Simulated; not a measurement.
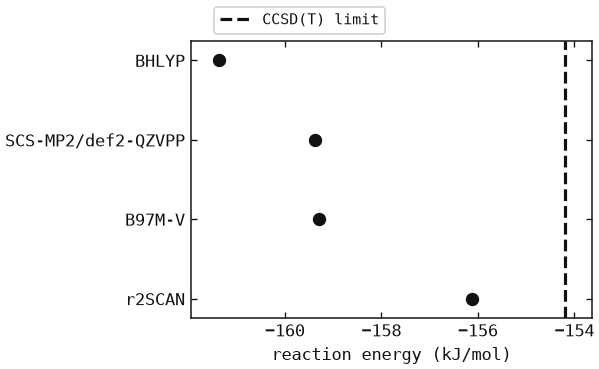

Electronic reaction energy of BGeH₃F₂ (F[BH][GeH2][F]) + SiNH₅ (N[SiH3]) → BSiNH₅F (FBN[SiH3]) + GeH₃F ([F][GeH3]) (SMILES in brackets) at several levels (functionals in def2-TZVPP unless a basis is named), isolated molecules at PBE0-D4 triple-zeta geometries, minima by their frequencies, no zero-point or thermal terms. The line is frozen-core CCSD(T) at the basis limit (MP2 extrapolated from triple and quadruple zeta, plus CCSD(T) less MP2 in a smaller set). No dispersion term is added to BHLYP and r2SCAN. The distance of SCS-MP2/def2-QZVPP to the limit includes basis error.

Which level comes closest to the line (CCSD(T) limit), and which misses most?

Answer. Closest r2SCAN (−156.1 kJ/mol), against −154.2 kJ/mol; farthest BHLYP (−161.4 kJ/mol).

What range do the values span, the line included?

Answer. From −161.4 kJ/mol (BHLYP) to −154.2 kJ/mol (CCSD(T) limit).

Known limits of this run: no scalar relativity up to krypton; outer-core shells are correlated without core-valence functions, which makes the correlated values less sure; one conformer of each flexible molecule.
